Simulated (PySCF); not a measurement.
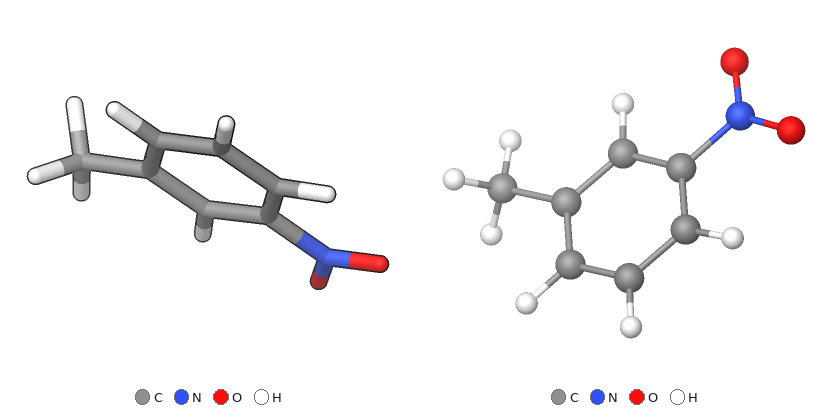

The same structure drawn twice, from different directions.

> What is the molecular formula?

C₇H₇NO₂, 17 atoms: 7 carbon, 7 hydrogen, 1 nitrogen and 2 oxygen.

> How many bonds of each kind are drawn?

7 C–C, 7 C–H, 2 N–O, 1 C–N.

> What is its SMILES?

Cc1cccc([N+](=O)[O-])c1

> Does it have rings?

Independent rings (smallest set): 1 of 6 members, 1 of them aromatic.

The parts below concern this one geometry. Atoms keep their numbers from picture to picture. The geometry was computed by an optimisation with PBE0-D3(BJ)/def2-SVP. No frequency run is at hand to confirm it as a minimum.

## Geometry

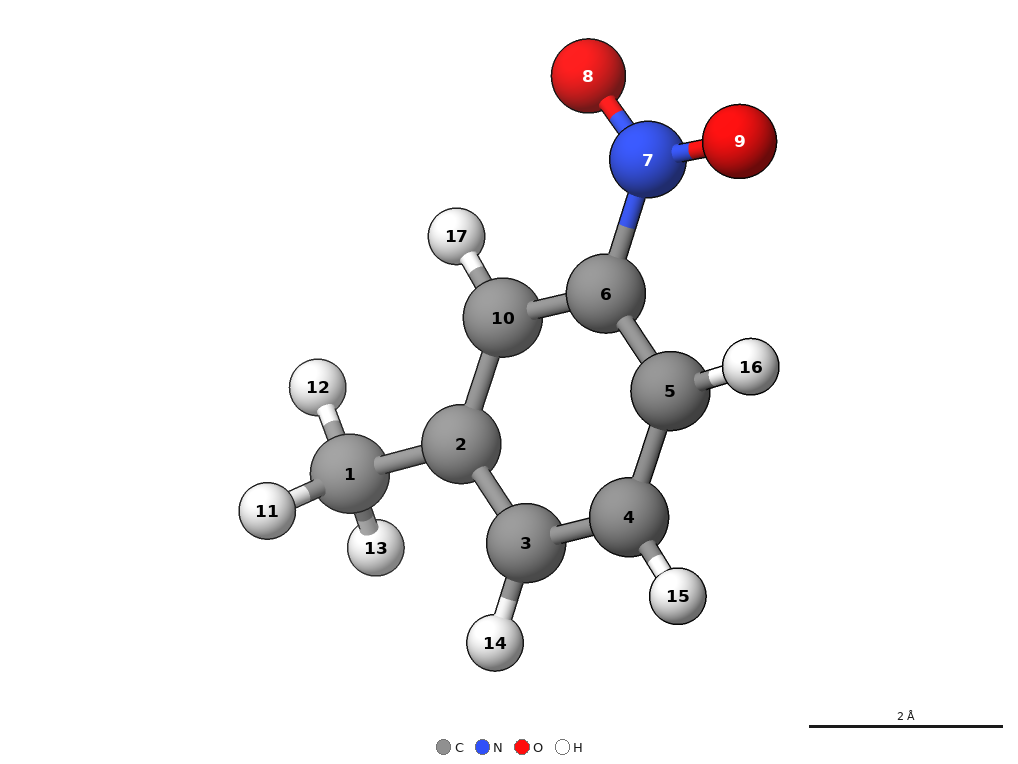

Atoms carry their numbers in the input. No frequency run is at hand to confirm it as a minimum.

Give the bond lengths. Leave out bonds to hydrogen.

```tsv
bond	length (Å)	order
C1–C2	1.500	single
C2–C3	1.403	aromatic
C2–C10	1.396	aromatic
C3–C4	1.393	aromatic
C4–C5	1.392	aromatic
C5–C6	1.389	aromatic
C6–N7	1.470	single
C6–C10	1.391	aromatic
N7–O8	1.211	delocalised
N7–O9	1.211	delocalised
```

## NMR shielding

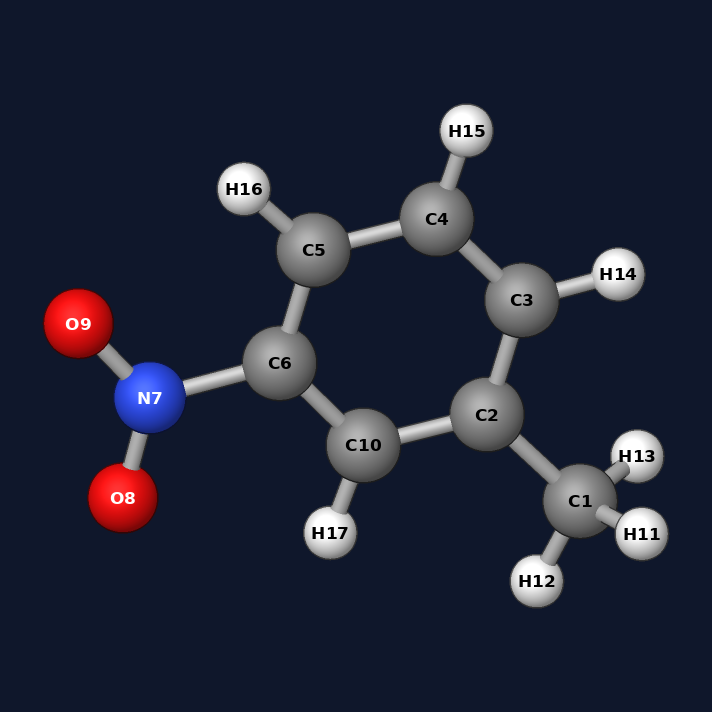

No frequency run is at hand to confirm it as a minimum. Method: GIAO KT3/pcSseg-1 NMR shielding, non-relativistic, gas phase (PySCF 2.14.0). Principal shieldings σ11 ≤ σ22 ≤ σ33, span Ω = σ33 − σ11, skew κ = 3(σiso − σ22)/Ω.

Give the shielding tensors of the C atoms.

```
atom    σ11    σ22    σ33   σiso      Ω      κ
  C1  139.1  152.5  185.4  159.0   46.3   0.42
  C2  −37.3   18.9  167.5   49.7  204.9   0.45
  C3  −43.8   45.4  161.1   54.2  204.9   0.13
  C4  −35.5   48.6  168.1   60.4  203.6   0.17
  C5  −15.0   40.8  175.7   67.2  190.6   0.41
  C6  −28.6   44.7  107.9   41.3  136.6  −0.07
 C10  −15.0   47.4  160.5   64.3  175.5   0.29
```

Shieldings and span in ppm.

## Ring current

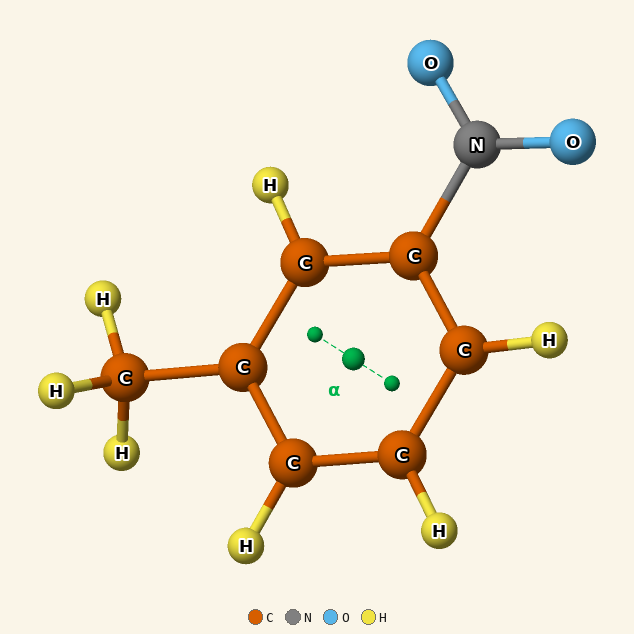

The small points mark where nucleus-independent chemical shifts (NICS) were computed: at the centre of each lettered ring and 1 Å above and below it. No frequency run is at hand to confirm it as a minimum. Method: GIAO KT3/pcSseg-1 NMR shielding, non-relativistic, gas phase (PySCF 2.14.0).

Give NICS(0), NICS(1) and the out-of-plane component NICS(1)zz for each ring (means of the two sides).

```tsv
ring	members	NICS(0)	NICS(1)	NICS(1)zz
α	C6	−9.3	−10.8	−25.9
```

Values in ppm.

> What do the values say about the ring currents?

Ring α: diatropic, as in an aromatic ring. NICS is one index among several.

## Polarisability

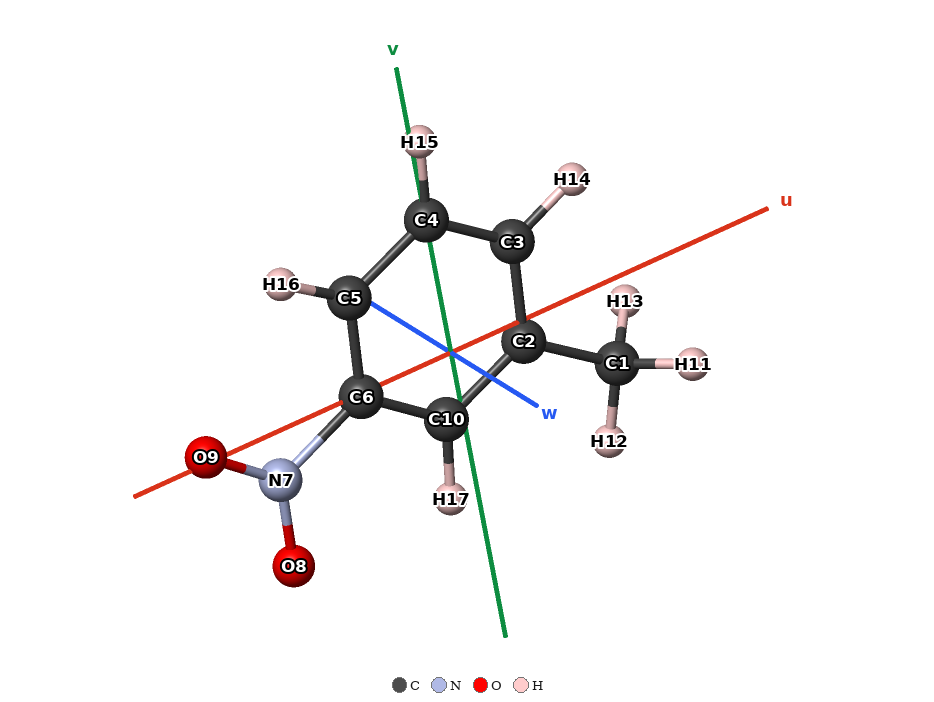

The lines u, v and w are the principal axes of the static dipole polarisability. No frequency run is at hand to confirm it as a minimum. Computed with CAM-B3LYP/def2-SVPD (PySCF 2.14.0).

> Along which axis is the molecule most polarisable, and along which least?

Most along u (close to the long direction C1···O9), least along w.

> Give the three principal values.

u 127.6, v 109.9, w 57.1 bohr³; mean 98.2, anisotropy 63.5 bohr³.

## Excitation

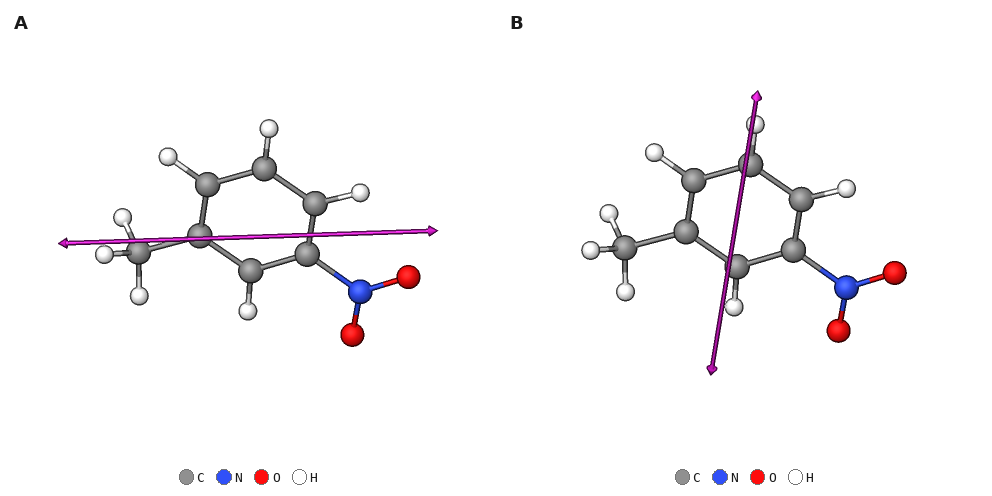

The double arrows show the directions of two transition dipoles from the ground state (lengths mean nothing). No frequency run is at hand to confirm it as a minimum. Method: TDDFT CAM-B3LYP/def2-SVPD, vertical, gas phase, core orbitals frozen in the response (PySCF 2.14.0).

> One belongs to singlet state 3 and one to singlet state 6. Which is which?

A: state 6, 6.51 eV (190 nm), oscillator strength 0.25, of mixed character, with the largest part HOMO → LUMO+1 (weight 0.31).
B: state 3, 4.65 eV (267 nm), oscillator strength 0.030, mainly HOMO → LUMO (weight 0.85).

Wall-clock times with 17 atoms in the input: KT3/pcSseg-1 NMR shielding, 34 s; PBE0-D3(BJ)/def2-SVP geometry optimisation, 60 s; TDDFT CAM-B3LYP/def2-SVPD, 3.4 min. They ran on one thread of AMD EPYC 9R45. The times give a sense of scale, and aren't a controlled comparison. The hosts were shared with other jobs.
